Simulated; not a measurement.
## Run report: Ni, single-point calculation

System: Ni (P6₃/mmc, 2 atoms in the cell).
Method: DFT r2SCAN, scalar-relativistic, plane waves, PAW, no spin polarisation.

The structure was built on a prototype by a generator; it need not be a known phase. It belongs to a series of runs on one base structure; here: no spin polarisation. Figures and captions count atoms from 1; the log counts them from 0 in places.

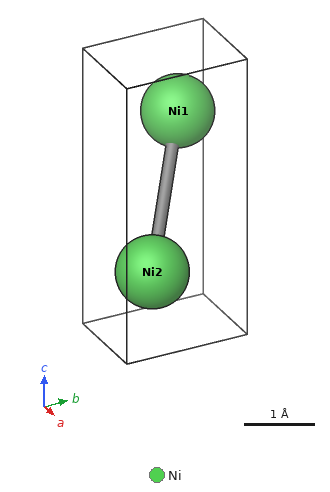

Fig. 1: The structure as given in the input (ball-and-stick view of the cell of the calculation, seen slightly off an axis; atoms are numbered from 1 in the order of the input).

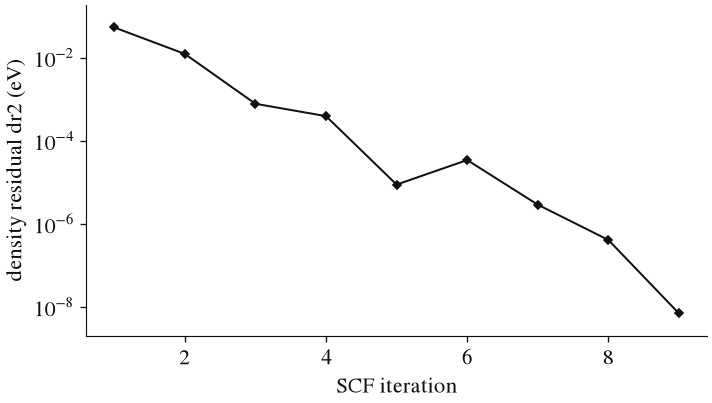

Fig. 2: Convergence of the self-consistent field: density residual dr2 against the SCF iteration. The residual comes down, with one marked jump up, by a factor of about 4, at step 6.

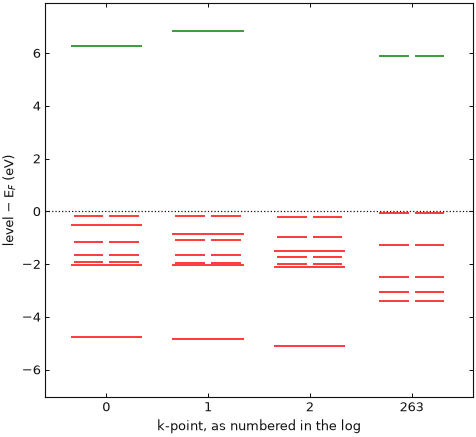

Fig. 3: Kohn–Sham levels near the Fermi level (dotted) at the few k-points that the log prints; levels within 0.02 eV of each other stand side by side. The system is metallic on the full mesh.

The input and output of the run follow.

**Input**
```yaml
crystal:
  lattice:
    - [2.4459406624, 0.0, 0.0]
    - [-1.2229703312, 2.1182467497, 0.0]
    - [0.0, 0.0, 4.0773606236]
  atoms:
    - { symbol: Ni, position: [0.3333333333, 0.6666666667, 0.75] }
    - { symbol: Ni, position: [0.6666666667, 0.3333333333, 0.25] }
basis:
  ecutwfc: 600
  ecutrho_ratio: 5
kpoints:
  mp_grid: { grid: [20, 20, 10] }
hamiltonian:
  xc: r2scan
scf:
  occupations: { method: gaussian, width: 0.05 }
output:
  forces: true
  stress: true
  eigenvalues: true
```

**What the program printed**
```
Engine: dft, aarch64-unknown-linux-gnu
Pseudopotentials: kind: paw
Pseudopotential: Ni, paw, valence charge 18, recommended cutoff 500 eV (meta_gga), Ni.paw
Functional definition: r2SCAN
  parameter k0 = 0.174
  parameter k1 = 0.065
  parameter a1 = 4.9479
  exchange = r2scan_x(k0 = k0, k1 = k1, a1 = a1)
  correlation = r2scan_c
Crystal: 2 atoms, lattice volume = 21.125 Å³
Basis set: ecut = 600 eV, 701 PW (Γ), exchange–correlation on 96×96×160 points (64 copies of the dense FFT grid, shifted against one another)
Bands: 22, of which v1, the nominal top of the filled ones, is band 18 counted from 1 (17 counted from 0)
Symmetry: 24 space group operations
Space group: P63/mmc (ITA 194), of the structure as read, at distance tolerance 2.8e-5 Å
k-points: 264 of 4000
Non-local potential: Ni, projectors of the file, l = 0: 3, l = 1: 2, l = 2: 3, l = 3: 1
PAW form: soft (Blöchl's): semilocal exchange-correlation on the pseudo side does not see the compensation charge
PAW frozen core: Ni, regenerated for the run's functional (the file was generated under x = pbe(κ = 0.804, μ = 0.2195149727645171), c = pbe(β = 0.06672455060314922))
PAW one-centre angular grid: Ni, 590 points (default); XC on 160 Gauss nodes
Initial density: superposition of atomic densities (neutral atoms: chi_scale 0, normalization atom), corrected by the library's trained network
Initial wavefunctions: pseudopotential atomic-orbital guess
Functional: x = r2scan, c = r2scan; τ floored in thin density (d = 2e-4 eV/Å³)
SCF iter   1: F=—  HF=-11690.163741 eV  |F-HF|=—  |Δ(HF+E_count)|=         —  Δρ=2.38e-2  dr2=5.34e-2  dr2_τ=6.34e-2  ethr=1.77e-3  ⟨swp⟩=5.0  Hψ=24959  notcnv=0
preconditioner: auto → none  [metal: Δε(μ)=0.001 eV  Ē_g=8.954 eV  σ=0.050 eV  W_gap=0.01  n_scr=8 (ndim 8)  ℏωp=36.1 eV  f_vac=0.000  D(μ)=8.71/eV (n_scr^D=244)  sad-step TF]
SCF iter   2: F=—  HF=-11690.270342 eV  |F-HF|=—  |Δ(HF+E_count)|=   1.07e-1  Δρ=1.05e-2  dr2=1.23e-2  dr2_τ=9.53e-4  ethr=1.48e-4  ⟨swp⟩=3.0  Hψ=14033  notcnv=0
SCF iter   3: F=—  HF=-11690.268636 eV  |F-HF|=—  |Δ(HF+E_count)|=   1.71e-3  Δρ=4.41e-3  dr2=7.76e-4  dr2_τ=4.22e-5  ethr=3.42e-5  ⟨swp⟩=2.2  Hψ=9599  notcnv=0
SCF iter   4: F=—  HF=-11690.268770 eV  |F-HF|=—  |Δ(HF+E_count)|=   1.34e-4  Δρ=2.25e-3  dr2=3.91e-4  dr2_τ=3.66e-6  ethr=2.16e-6  ⟨swp⟩=2.2  Hψ=10062  notcnv=0
SCF iter   5: F=—  HF=-11690.268905 eV  |F-HF|=—  |Δ(HF+E_count)|=   1.35e-4  Δρ=5.55e-4  dr2=8.80e-6  dr2_τ=8.07e-7  ethr=1.09e-6  ⟨swp⟩=2.0  Hψ=8520  notcnv=0
SCF iter   6: F=—  HF=-11690.268924 eV  |F-HF|=—  |Δ(HF+E_count)|=   1.92e-5  Δρ=5.49e-4  dr2=3.43e-5  dr2_τ=1.29e-7  ethr=2.44e-8  ⟨swp⟩=2.0  Hψ=10672  notcnv=0
SCF iter   7: F=—  HF=-11690.268919 eV  |F-HF|=—  |Δ(HF+E_count)|=   5.44e-6  Δρ=1.52e-4  dr2=2.89e-6  dr2_τ=7.75e-9  ethr=2.44e-8  ⟨swp⟩=2.0  Hψ=10215  notcnv=0
SCF iter   8: F=—  HF=-11690.268918 eV  |F-HF|=—  |Δ(HF+E_count)|=   4.11e-7  Δρ=5.76e-5  dr2=4.09e-7  dr2_τ=3.80e-9  ethr=8.02e-9  ⟨swp⟩=1.4  Hψ=7267  notcnv=0
SCF iter   9: F=-11690.268918 eV  HF=-11690.268918 eV  |F-HF|=4.84e-9  |Δ(HF+E_count)|=   6.09e-8  Δρ=7.34e-6  dr2=6.96e-9  dr2_τ=1.22e-10  ethr=2.78e-10  ⟨swp⟩=6.6  Hψ=29126  notcnv=0
SCF 1 converged in 9 iterations: F = -11690.268918 eV  dr2 = 6.96e-9
  greatest PAW one-centre occupation: 1.001 electrons in one spin orbital (limit 2), on the Ni atom at site 1 (counted from 0), in its partial waves of l = 1
SCF converged after 9 iterations
Free energy (F): -11690.268918 eV
Harris-Foulkes:  -11690.268918 eV  (|F-HF|=4.84e-9)
Internal energy: -11690.258368 eV  (E = F + TS)
E sigma→0 (E₀):  -11690.263643 eV
Entropy (-TS):   -0.010550 eV (-5.275 meV/atom)
Fermi energy:    18.421433 eV
--- Per-component energies (eV) ---
  E_band       = -595.254691
  E_kinetic    = 565.512028
  E_local      = -6796.430397  (includes V_loc(G=0)·N_el)
  E_nonlocal   = 1283.080362
  E_hartree    = 2847.019886
  E_xc         = -157.610677
  E_vxc        = -233.918421  (∫ρ·V_xc dr)
  E_paw        = -3290.222650  (= ΣΔE_a)
  E_vpaw       = -1124.854858  (= ΣTr[D̂ρ^β])
  E_aug_tail   = 0.000144  (compensation charges beyond the density's cutoff)
  E_vtau       = 17.307625  (kinetic-family band-sum trace: ∫τ·v_τ [+ j·A + Jᵃ·Aᵃ] dr)
  E_ewald      = -6141.006926
  E_core_change = -0.600137  (= ΣΔE_core)
  E_smearing   = -0.010550  (= −TS)
  E_closure    = -0.000000  (closes the sum)
  Σ components = -11690.268918   (vs F -11690.268918, Δ=0.00e0)
--- Forces (eV/Å), atoms counted from 1 ---
  atom   1  Ni    -0.00000000     0.00000000     0.00000000
  atom   2  Ni     0.00000000    -0.00000000    -0.00000000
  max |Σ_I F_I| component: 4.63e-18 eV/Å
--- Stress (GPa, compression-positive) ---
       -3.117748       0.000000      -0.000000
        0.000000      -3.117748       0.000000
       -0.000000       0.000000      -2.813205
  P = ⅓ Tr σ = -3.0162 GPa (-30.162 kbar)
--- Band table (eV; the first three rows and the last of 264) ---
  k-point 0: bands = ["-88.2627", "-88.2263", "-47.2296", "-47.0888", "-47.0888", "-47.0566", "-47.0566", "-46.9883", "8.9418", "13.6446", "16.4047", "16.4939", "16.4939", "16.7732", "16.7732", "17.2731", "17.2731", "17.9162", "18.2463", "18.2463", "24.6762", "42.3115"]
  k-point 1: bands = ["-88.2618", "-88.2272", "-47.2237", "-47.0880", "-47.0880", "-47.0574", "-47.0574", "-46.9943", "9.0431", "13.5773", "16.3797", "16.4760", "16.4760", "16.7511", "16.7511", "17.3226", "17.3226", "17.5798", "18.2390", "18.2390", "25.2650", "42.2556"]
  k-point 2: bands = ["-88.2592", "-88.2297", "-47.2068", "-47.0857", "-47.0857", "-47.0597", "-47.0597", "-47.0116", "9.3436", "13.3332", "16.3093", "16.4407", "16.4407", "16.6914", "16.6914", "16.8996", "17.4493", "17.4493", "18.2129", "18.2129", "26.7412", "41.0065"]
  k-point 263: bands = ["-88.2117", "-88.2117", "-47.2495", "-47.2495", "-47.2135", "-47.2135", "-47.0517", "-47.0517", "15.0342", "15.0342", "15.3678", "15.3678", "15.9296", "15.9296", "17.1562", "17.1562", "18.3686", "18.3686", "24.2998", "24.2998", "26.3626", "26.3626"]
```

**Summary**

```csv
quantity,value
outcome,converged
space group (tolerance 0.01 Å),P6₃/mmc (194)
electrons treated,36
free energy,−11690.2689 eV
Fermi energy,18.421 eV
gap on the k-point mesh,none (metallic)
pressure,−3.02 GPa
largest force (length of the vector),under 0.001 eV/Å
hardware,"2 threads of an Arm (aarch64) CPU, shared host"
wall time,11 s (CPU time 21 s)
peak memory,0.52 GiB
```

**Notes**

The run has no spin polarisation, so a magnetic state may lie lower.
